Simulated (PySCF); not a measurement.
# C5H11FN2Si2: what the fields show

```tsv
atom	x (Å)	y (Å)	z (Å)
N	-3.0908	2.9734	0.2048
C	-2.0660	2.6361	-0.1790
C	-0.7966	2.1632	-0.6175
Si	-0.2915	0.6572	0.4545
N	-1.5816	-0.4776	0.4381
Si	-1.5537	-2.2249	0.5088
C	1.2232	-0.1430	-0.3448
F	1.0348	-0.4245	-1.6869
C	2.6296	0.2145	0.0265
C	2.0783	-1.1308	0.3849
H	-0.0659	2.9671	-0.5337
H	-0.8700	1.8736	-1.6669
H	0.0973	1.1026	1.8019
H	-2.4998	-0.0640	0.4846
H	-0.8634	-2.7354	-0.6727
H	-0.8394	-2.6303	1.7237
H	-2.9598	-2.6218	0.5446
H	3.3589	0.2632	-0.7680
H	2.7751	0.9441	0.8080
H	1.8363	-1.3419	1.4144
H	2.4360	-1.9839	-0.1710
```

Geometry: GFN2-xTB.

The calculation used PBE0/pcSseg-1, SCF density, gas phase, non-relativistic in PySCF.

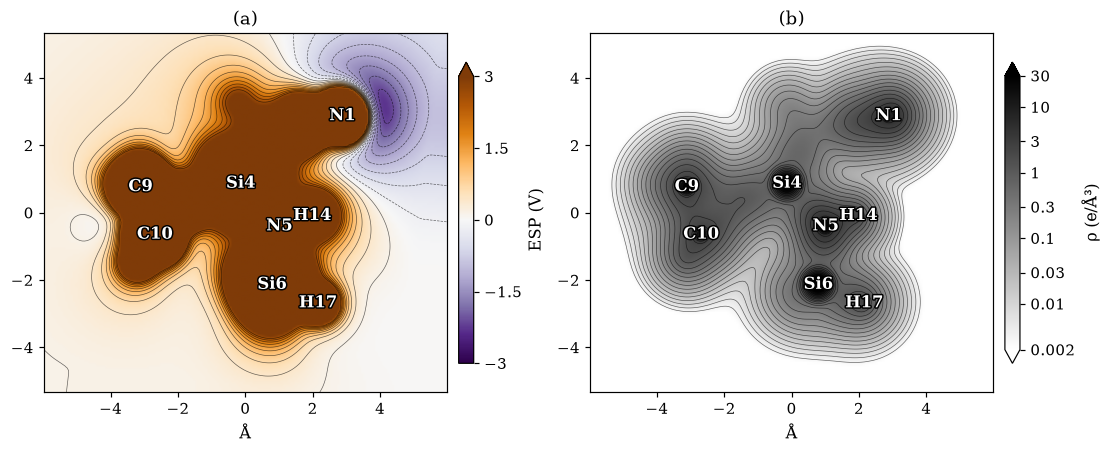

Figure 1. (a) molecular electrostatic potential; (b) electron density on the plane of atoms Si6, N5 and H14.

What do the fields say about this system?

Answer. The plane passes through N, Si, C and H nuclei.
Si–N (1.72 Å): ρ at the midpoint is about 1.1 e/Å³.
N–H (1.01 Å): ρ is about 2.8 e/Å³ halfway.
C–C (1.50 Å): ρ at the midpoint is about 1.6 e/Å³.
In this plane, outside the dense part of the molecule, the potential is most negative (−2.3 V) near N1.

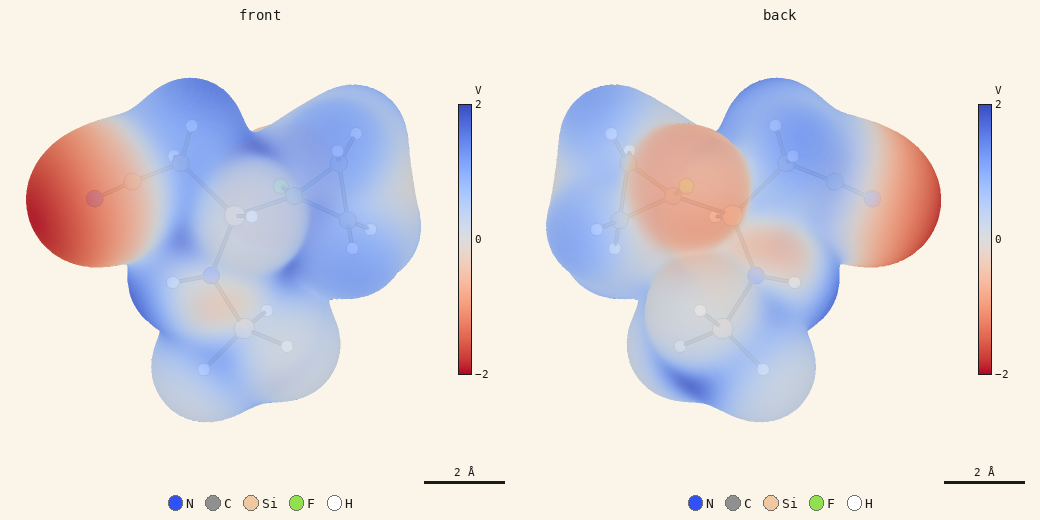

Figure 2. The molecular electrostatic potential painted on the density surface at 0.002 e/bohr³, seen from the front and from behind; red is negative and blue positive.

Which sites attract a positive test charge, and which a negative one?

Answer. A positive charge is drawn to the negative regions and a negative charge to the positive ones. The most negative region (about −1.9 V) lies over N1, the most positive (about +1.5 V) over Si4, Si6 and H14. N1 is a likely acceptor of a hydrogen bond.

What dipole moment does the calculation give?

Answer. Its dipole moment is 3.75 D.

Time and hardware: the PBE0/pcSseg-1 NMR shielding run behind this (21 atoms in its input) took 2 min of wall time on one thread of Arm Neoverse N1, with a peak memory of 1.1 GiB. The host was shared, so the time is rough.
